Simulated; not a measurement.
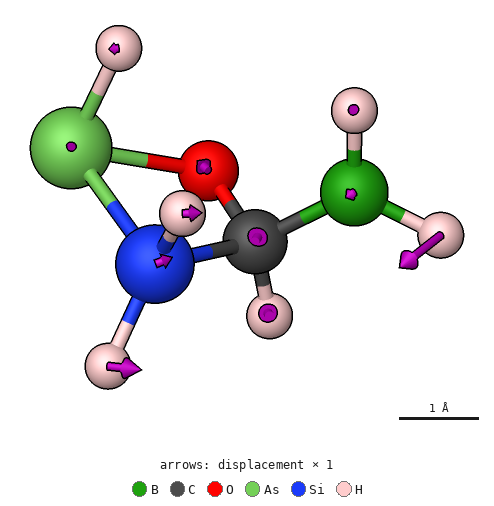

This is a relaxation of CH$_{6}$AsBOSi (coarse preliminary run). The starting structure is drawn; purple arrows show the displacements, at their true length. The two geometries are superimposed by the best rigid fit.

A ball-and-stick model, seen face on.

The start comes from a force field.

Theory: RKS PBE-D4/def2-SVP. Set-up: force threshold 0.03 eV/Å; at most 200 steps.

> Which element moves most?

Hydrogen: up to 0.95 Å, against 0.38 Å for carbon.

> Describe the change and its energy.

An H atom moves most after the best rigid fit: 0.95 Å. By element the largest moves are H 0.95 Å, C 0.38 Å, O 0.27 Å, Si 0.25 Å, B 0.16 Å, As 0.10 Å. Some distances before and after: B–Si 2.806 → 2.409 Å, C–Si 1.869 → 2.044 Å, As–Si 2.276 → 2.421 Å, As–O 1.970 → 1.866 Å. Among the angles between lasting bonds that change: B–C–Si 111.0° → 83.9°, B–C–O 108.9° → 125.5°, H–Si–H 122.0° → 109.5°. After 11 geometry steps the energy has fallen by 21.2 kcal/mol. Largest force component: 2.4 eV/Å at the start, 0.024 eV/Å at the end.

Run time: the run behind this (11 atoms in its input) took 12 s of wall time on 4 threads of Intel Xeon Platinum 8581C. Command: `dft run in.yaml --threads 4 --pin off --events-out ev --progress --plain --max-ram 10444MiB`. The host was shared with other jobs. The program was a development build.
